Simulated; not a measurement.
# Run report: C2H8AlBS, single-point calculation

The run: single-point calculation of C2H8AlBS. Method and program: RKS PBE-QIDH/def2-TZVPP.

The geometry comes from this level: PBE0-D4/def2-TZVP.

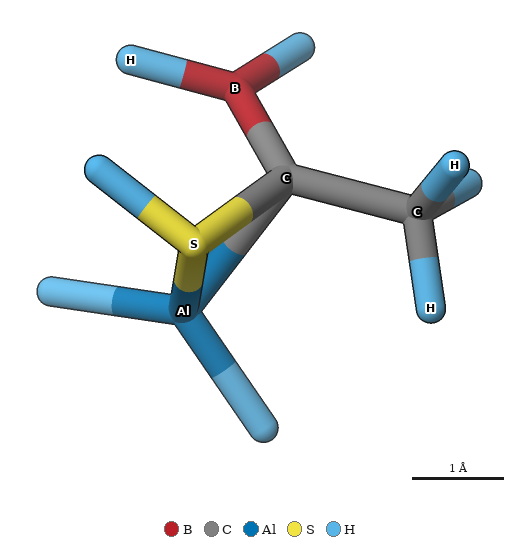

Figure 1. The input geometry (stick view, seen at a tilt). Sticks mark near contacts.

Input file:
```yaml
crystal:
  periodic: [false, false, false]
  atoms:
    - {symbol: B, position_ang: [0.230867, 0.704983, 1.322345]}
    - {symbol: C, position_ang: [-0.052109, 0.449404, -0.103090]}
    - {symbol: C, position_ang: [-1.377440, 0.543412, -0.812740]}
    - {symbol: Al, position_ang: [0.629275, -1.515036, 0.151808]}
    - {symbol: S, position_ang: [1.303031, 0.251041, -1.318614]}
    - {symbol: H, position_ang: [-0.697939, 0.824671, 2.070922]}
    - {symbol: H, position_ang: [1.356246, 0.733541, 1.738477]}
    - {symbol: H, position_ang: [-2.178918, 0.497404, -0.074139]}
    - {symbol: H, position_ang: [-1.458548, 1.495598, -1.345755]}
    - {symbol: H, position_ang: [-1.541875, -0.258067, -1.540244]}
    - {symbol: H, position_ang: [1.835826, -1.930288, 1.078672]}
    - {symbol: H, position_ang: [-0.340697, -2.494550, -0.621563]}
    - {symbol: H, position_ang: [2.312683, 0.663188, -0.531180]}
basis:
  gaussian: {orbitals: def2-TZVPP}
hamiltonian: {xc: {name: PBE-QIDH}}
scf: {max_iter: 3}
```

Machine: 4 threads of Arm Neoverse V1, 23 GiB of memory available, shared host.

Run as:
```bash
dft run in.yaml --threads 4 --pin off --events-out ev --progress --plain --max-ram 10444MiB
```

The program's output:
```
Error: invalid value for `basis.gaussian`: such a run doesn't read scf.max_iter; remove what it names
```

Outcome:

```tsv
quantity	value
outcome	refused by the program
```

Diagnosis:

A setting was made wrong on purpose: key. The program refused the input: “invalid value for `basis.gaussian`: such a run doesn't read scf.max_iter; remove what it names”

Cost: the run behind this (13 atoms in its input) lasted 0.05 s of wall time on 4 threads of Arm Neoverse V1. The machine was shared, and the program was a development build.
